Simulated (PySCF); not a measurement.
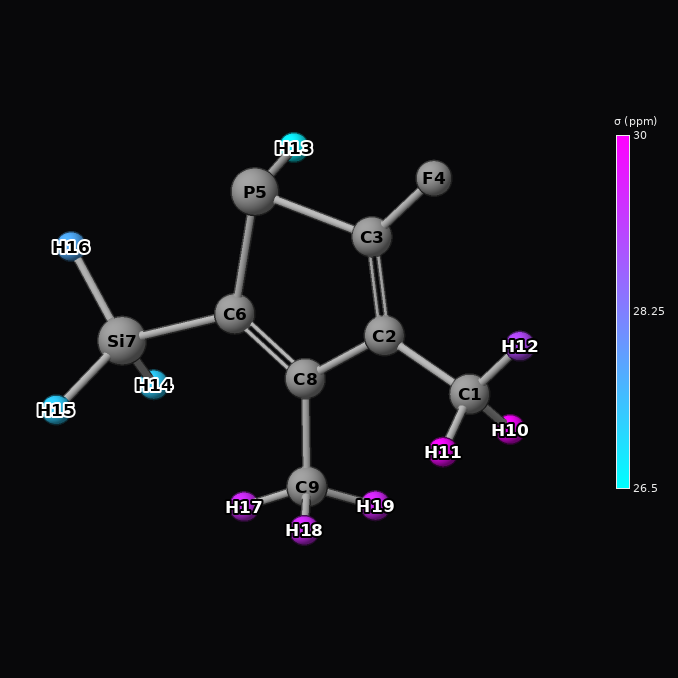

Atoms are coloured by their isotropic NMR shieldings (H only, the others grey). The computed structure is the end point of a GFN2-xTB optimisation. No frequency run is at hand to confirm it as a minimum. Method: GIAO PBE0/pcSseg-1 NMR shielding, non-relativistic, gas phase (PySCF 2.14.0).

List the isotropic NMR shieldings of the H atoms.

```json
{"atom": "H10", "σ (ppm)": "29.92"}
{"atom": "H11", "σ (ppm)": "29.88"}
{"atom": "H12", "σ (ppm)": "29.00"}
{"atom": "H13", "σ (ppm)": "26.69"}
{"atom": "H14", "σ (ppm)": "27.16"}
{"atom": "H15", "σ (ppm)": "27.16"}
{"atom": "H16", "σ (ppm)": "27.61"}
{"atom": "H17", "σ (ppm)": "29.40"}
{"atom": "H18", "σ (ppm)": "29.40"}
{"atom": "H19", "σ (ppm)": "29.46"}
```

The geometry is semi-empirical. Around P, Si such bond lengths and angles can be off by a tenth of an ångström or more and by several degrees, and values that hang on the shape move with them.

Time and hardware: the PBE0/pcSseg-1 NMR shielding run behind this (19 atoms in its input) took 2.1 min of wall time on one thread (processor not recorded).
